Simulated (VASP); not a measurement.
**Workfunction calculation of Ir (part 1 of 2)**

The run: workfunction calculation of Ir (slab, 7 atoms in the cell). Method and program: Kohn-Sham DFT of a periodic cell, PBEsol, VASP PAW PBE potentials, recommended, no spin polarisation (VASP 6.6.1).

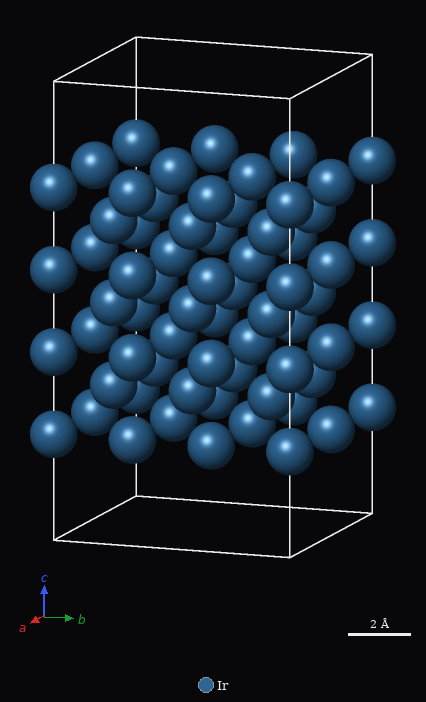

**Figure 1.** The input geometry (spheres-only view of the 2 × 3 repeat of the cell, with the vacuum cut short, seen slightly off an axis).

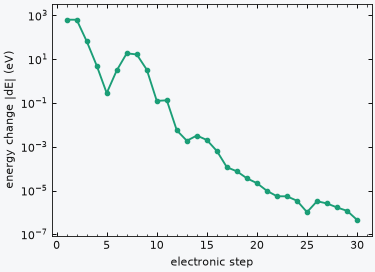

**Figure 2.** Convergence of the self-consistent field: energy change |dE| against the electronic step. It takes 30 electronic steps. The density is held fixed in the first few steps, and dE rises again when its update begins.

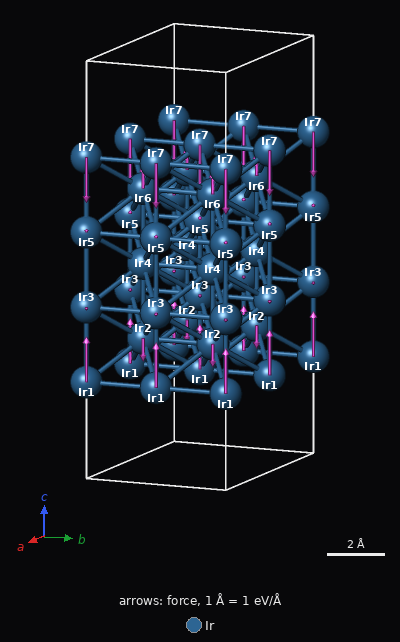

**Figure 3.** Forces on the atoms as pink arrows (ball-and-stick view of the 2 × 2 repeat of the cell, with the vacuum cut short, seen slightly off an axis; atoms are numbered from 1 in the order of the input). The largest act on Ir1, Ir7 (1.67 eV/Å); Ir2, Ir6 (0.86 eV/Å). The geometry is not a stationary point of this energy.

The input and output of the run follow.

### INCAR
```
SYSTEM = Ir
PREC = Accurate
ENCUT = 520
EDIFF = 1E-6
ISMEAR = 1
SIGMA = 0.1
LREAL = .False.
LASPH = .True.
NELM = 60
ALGO = Fast
ISIF = 2
LWAVE = .False.
LCHARG = .False.
LDIPOL = .True.
IDIPOL = 3
DIPOL = 0.5 0.5 0.500
GGA = PS
LVHAR = .True.
LVACPOTAV = .True.
```

### KPOINTS
```
regular mesh
0
Gamma
  8 10 1
  0 0 0
```

### POSCAR
```
Ir
1.0
    3.8400000000      0.0000000000      0.0000000000
    0.0000000000      2.7152900400      0.0000000000
    0.0000000000      0.0000000000     24.1458701180
Ir
7
Direct
    0.0000000000      0.0000000000      0.3313195988
    0.5000000000      0.5000000000      0.3875463992
    0.0000000000      0.0000000000      0.4437731996
    0.5000000000      0.5000000000      0.5000000000
    0.0000000000      0.0000000000      0.5562268004
    0.5000000000      0.5000000000      0.6124536008
    0.0000000000      0.0000000000      0.6686804012
```

Launched with:
```bash
cat potpaw_PBE.64/Ir/POTCAR > POTCAR
mpirun -np 1 vasp_std > vasp.out
```

### OSZICAR
```
N       E                     dE             d eps       ncg     rms          rms(c)
DAV:   1     0.639444194405E+03    0.63944E+03   -0.25732E+04  2220   0.147E+03
DAV:   2     0.324550171199E+01   -0.63620E+03   -0.59711E+03  2273   0.449E+02
DAV:   3    -0.630952974496E+02   -0.66341E+02   -0.61606E+02  3073   0.129E+02
DAV:   4    -0.682028853904E+02   -0.51076E+01   -0.48100E+01  3137   0.355E+01
DAV:   5    -0.684852804406E+02   -0.28240E+00   -0.27171E+00  3364   0.650E+00    0.362E+01
RMM:   6    -0.654218470622E+02    0.30634E+01   -0.92388E+00  2382   0.236E+01    0.177E+01
RMM:   7    -0.839374393106E+02   -0.18516E+02   -0.73576E+01  3760   0.375E+01    0.353E+01
RMM:   8    -0.674343659898E+02    0.16503E+02   -0.88422E+00  2442   0.179E+01    0.148E+01
RMM:   9    -0.641007770313E+02    0.33336E+01   -0.17440E+01  2983   0.153E+01    0.498E+00
RMM:  10    -0.642254819982E+02   -0.12470E+00   -0.41966E+00  3023   0.742E+00    0.429E+00
RMM:  11    -0.640930810478E+02    0.13240E+00   -0.41360E-01  2857   0.283E+00    0.126E+00
RMM:  12    -0.640986820222E+02   -0.56010E-02   -0.17412E-01  2953   0.134E+00    0.901E-01
RMM:  13    -0.641005636213E+02   -0.18816E-02   -0.41563E-02  3044   0.748E-01    0.750E-01
RMM:  14    -0.640973101210E+02    0.32535E-02   -0.13107E-02  3086   0.405E-01    0.513E-01
RMM:  15    -0.640952776589E+02    0.20325E-02   -0.53891E-03  3109   0.228E-01    0.332E-01
RMM:  16    -0.640946390712E+02    0.63859E-03   -0.30914E-03  3035   0.175E-01    0.209E-01
RMM:  17    -0.640945234358E+02    0.11564E-03   -0.12142E-03  3128   0.104E-01    0.130E-01
RMM:  18    -0.640944480640E+02    0.75372E-04   -0.60591E-04  3204   0.654E-02    0.370E-02
RMM:  19    -0.640944841259E+02   -0.36062E-04   -0.39422E-04  3206   0.485E-02    0.247E-02
RMM:  20    -0.640945058122E+02   -0.21686E-04   -0.76359E-05  3037   0.211E-02    0.250E-02
RMM:  21    -0.640945154849E+02   -0.96728E-05   -0.21578E-05  1988   0.121E-02    0.169E-02
RMM:  22    -0.640945209544E+02   -0.54695E-05   -0.13237E-05  1955   0.902E-03    0.729E-03
RMM:  23    -0.640945263900E+02   -0.54356E-05   -0.83287E-06  1925   0.849E-03    0.462E-03
RMM:  24    -0.640945298022E+02   -0.34122E-05   -0.27430E-06  1429   0.593E-03    0.686E-03
RMM:  25    -0.640945308312E+02   -0.10291E-05   -0.10816E-06  1346   0.463E-03    0.274E-03
RMM:  26    -0.640945340794E+02   -0.32481E-05   -0.60827E-07  1332   0.298E-03    0.382E-03
RMM:  27    -0.640945366410E+02   -0.25617E-05   -0.51331E-07  1319   0.326E-03    0.525E-04
RMM:  28    -0.640945383228E+02   -0.16818E-05   -0.32366E-07   928   0.215E-03    0.996E-04
RMM:  29    -0.640945395047E+02   -0.11819E-05   -0.19981E-07   883   0.224E-03    0.171E-03
RMM:  30    -0.640945399595E+02   -0.45473E-06   -0.12603E-07   790   0.188E-03
   1 F= -.64094540E+02 E0= -.64092621E+02  d E =-.575818E-02
```

### Parts of OUTCAR
```
SYSTEM = Ir
   PREC = Accurate
   ENCUT = 520
   EDIFF = 1E-6
   ISMEAR = 1
   LREAL = .False.
   LASPH = .True.
   NELM = 60
   ISIF = 2
   GGA = PS

 ion  position               nearest neighbor table
   1  0.000  0.000  0.331-   3 2.72   2 2.72   2 2.72   2 2.72   2 2.72
   2  0.500  0.500  0.388-   4 2.72   1 2.72   1 2.72   1 2.72   1 2.72   3 2.72   3 2.72   3 2.72
                             3 2.72
   3  0.000  0.000  0.444-   5 2.72   1 2.72   4 2.72   4 2.72   4 2.72   4 2.72   2 2.72   2 2.72
                             2 2.72   2 2.72
   4  0.500  0.500  0.500-   2 2.72   6 2.72   5 2.72   3 2.72   3 2.72   5 2.72   3 2.72   5 2.72
                             3 2.72   5 2.72
   5  0.000  0.000  0.556-   3 2.72   7 2.72   4 2.72   4 2.72   4 2.72   4 2.72   6 2.72   6 2.72
                             6 2.72   6 2.72
   6  0.500  0.500  0.612-   4 2.72   7 2.72   7 2.72   7 2.72   7 2.72   5 2.72   5 2.72   5 2.72
                             5 2.72
   7  0.000  0.000  0.669-   5 2.72   6 2.72   6 2.72   6 2.72   6 2.72

  LATTYP: Found a simple orthorhombic cell.
 ALAT       =     2.7152900400
 B/A-ratio  =     1.4142135622
 C/A-ratio  =     8.8925565086

  Lattice vectors:

 A1 = (   0.0000000000,  -2.7152900400,   0.0000000000)
 A2 = (   3.8400000000,   0.0000000000,   0.0000000000)
 A3 = (   0.0000000000,   0.0000000000,  24.1458701180)

Analysis of symmetry for initial positions (statically):
=====================================================================
 Subroutine PRICEL returns:
 Original cell was already a primitive cell.

 Routine SETGRP: Setting up the symmetry group for a
 simple orthorhombic supercell.

 Subroutine GETGRP returns: Found  8 space group operations
 (whereof  8 operations were pure point group operations)
 out of a pool of  8 trial point group operations.

The static configuration has the point symmetry D_2h.

Analysis of symmetry for dynamics (positions and initial velocities):
=====================================================================
 Subroutine PRICEL returns:
 Original cell was already a primitive cell.

 Routine SETGRP: Setting up the symmetry group for a
 simple orthorhombic supercell.

 Subroutine GETGRP returns: Found  8 space group operations
 (whereof  8 operations were pure point group operations)
 out of a pool of  8 trial point group operations.

The dynamic configuration has the point symmetry D_2h.

 Subroutine INISYM returns: Found  8 space group operations
 (whereof  8 operations are pure point group operations),
 and found     1 'primitive' translations

----------------------------------------------------------------------------------------

                                     Primitive cell

  volume of cell :     251.7621

  direct lattice vectors                    reciprocal lattice vectors
     3.840000000  0.000000000  0.000000000     0.260416667  0.000000000  0.000000000
     0.000000000  2.715290040  0.000000000     0.000000000  0.368284782  0.000000000
     0.000000000  0.000000000 24.145870118     0.000000000  0.000000000  0.041414950

  length of vectors
     3.840000000  2.715290040 24.145870118     0.260416667  0.368284782  0.041414950

  position of ions in fractional coordinates (direct lattice)
     0.000000000  0.000000000  0.331319599
     0.500000000  0.500000000  0.387546399
     0.000000000  0.000000000  0.443773200
     0.500000000  0.500000000  0.500000000
     0.000000000  0.000000000  0.556226800
     0.500000000  0.500000000  0.612453601
     0.000000000  0.000000000  0.668680401

  ion indices of the primitive-cell ions
   primitive index   ion index
                 1           1
                 2           2
                 3           3
                 4           4
                 5           5
                 6           6
                 7           7

----------------------------------------------------------------------------------------

 KPOINTS: regular mesh

Automatic generation of k-mesh.
 Grid dimensions read from file:
 generate k-points for:    8   10    1

 Generating k-lattice:

  Cartesian coordinates                     Fractional coordinates (reciprocal lattice)
     0.032552083  0.000000000  0.000000000     0.125000000  0.000000000  0.000000000
     0.000000000  0.036828478  0.000000000     0.000000000  0.100000000  0.000000000
     0.000000000  0.000000000  0.041414950     0.000000000  0.000000000  1.000000000

  Length of vectors
     0.032552083  0.036828478  0.041414950

  Shift w.r.t. Gamma in fractional coordinates (k-lattice)
     0.000000000  0.000000000  0.000000000

 Subroutine IBZKPT returns following result:
 ===========================================

 Found     30 irreducible k-points:

 Following reciprocal coordinates:
            Coordinates               Weight
  0.000000  0.000000  0.000000      1.000000
  0.125000  0.000000  0.000000      2.000000
  0.250000  0.000000  0.000000      2.000000
  0.375000  0.000000  0.000000      2.000000
  0.500000  0.000000  0.000000      1.000000
  0.000000  0.100000  0.000000      2.000000
  0.125000  0.100000  0.000000      4.000000
  0.250000  0.100000  0.000000      4.000000
  0.375000  0.100000  0.000000      4.000000
  0.500000  0.100000  0.000000      2.000000
  0.000000  0.200000  0.000000      2.000000
  0.125000  0.200000  0.000000      4.000000
  0.250000  0.200000  0.000000      4.000000
  0.375000  0.200000  0.000000      4.000000
  0.500000  0.200000  0.000000      2.000000
  0.000000  0.300000  0.000000      2.000000
  0.125000  0.300000  0.000000      4.000000
  0.250000  0.300000  0.000000      4.000000
  0.375000  0.300000  0.000000      4.000000
  0.500000  0.300000  0.000000      2.000000
  0.000000  0.400000  0.000000      2.000000
  0.125000  0.400000  0.000000      4.000000
  0.250000  0.400000  0.000000      4.000000
  0.375000  0.400000  0.000000      4.000000
 [... further k-points ...]
   k-points           NKPTS =     30   k-points in BZ     NKDIM =     30   number of bands    NBANDS=     37
   number of dos      NEDOS =    301   number of ions     NIONS =      7
   total plane-waves  NPLWV = 108000
   dimension x,y,z NGX =    30 NGY =   20 NGZ =  180
   dimension x,y,z NGXF=    60 NGYF=   40 NGZF=  360
   ions per type =               7
   NGX,Y,Z   is equivalent  to a cutoff of  12.99, 12.25, 12.39 a.u.
   NGXF,Y,Z  is equivalent  to a cutoff of  25.98, 24.49, 24.79 a.u.
 SYSTEM =  Ir
   PREC   = accura    normal or accurate (medium, high low for compatibility)
   ISTART =      0    job   : 0-new  1-cont  2-samecut
   ICHARG =      2    charge: 1-file 2-atom 10-const
   ISPIN  =      1    spin polarized calculation?
   LNONCOLLINEAR =      F non collinear calculations
   LSORBIT =      F    spin-orbit coupling
   LASPH  =      T    aspherical Exc in radial PAW
   ENCUT  =  520.0 eV  38.22 Ry    6.18 a.u.   7.14  5.05 44.90*2*pi/ulx,y,z
   NELM   =     60;   NELMIN=  2; NELMDL= -5     # of ELM steps
   EDIFF  = 0.1E-05   stopping-criterion for ELM
   LREAL  =      F    real-space projection
   EDIFFG = 0.1E-04   stopping-criterion for IOM
   NSW    =      0    number of steps for IOM
   IBRION =     -1    ionic relax: 0-MD 1-quasi-New 2-CG
   NFREE  =      0    steps in history (QN), initial steepest desc. (CG)
   ISIF   =      2    stress and relaxation
   ISYM   =      2    0-nonsym 1-usesym 2-fastsym
   POTIM  = 0.5000    time-step for ionic-motion
   TEBEG  =    0.0;   TEEND  =   0.0 temperature during run
   PSTRESS=    0.0 pullay stress
   NELECT =      63.0000    total number of electrons
   NUPDOWN=      -1.0000    fix difference up-down
   EMIN   =  10.00;   EMAX   =-10.00  energy-range for DOS
   EFERMI =   0.00;   METHOD = LEGACY
   ISMEAR =     1;   SIGMA  =   0.10  broadening in eV -4-tet -1-fermi 0-gaus
   EFERMI_NEDOS =   21; number of points for ismear=-14 and -15
   IALGO  =     68    algorithm
   IMIX   =      4    mixing-type and parameters
     AMIX     =   0.40;   BMIX     =  1.00
     AMIX_MAG =   1.60;   BMIX_MAG =  1.00
  volume/ion in A,a.u.               =      35.97       242.71
  Fermi-wavevector in a.u.,A,eV,Ry     =   1.031632  1.949502 14.480206  1.064265
  Thomas-Fermi vector in A             =   2.165790
   LORBIT       =      0    0 simple, 1 ext, 2 COOP (PROOUT), +10 PAW based schemes
   GGA     = PS    functional components
   LHFCALC =     F    Hartree Fock is set to
   AEXX    =    0.0000 exact exchange contribution
   IVDW    =     0    specifies the selected vdW correction
   LEPSILON=     F    determine dielectric tensor
   LRPA    =     F    only Hartree local field effects (RPA)
 non-spin polarized calculation
 RMM-DIIS sequential band-by-band and
 Methfessel and Paxton  Order N= 1 SIGMA  =   0.10
  energy-cutoff  :      520.00
```

Cost: the VASP run behind this took 7.8 min (wall time) on one MPI rank of Intel Xeon Platinum 8488C (Sapphire Rapids). The host was shared with other jobs, which can slow a run.
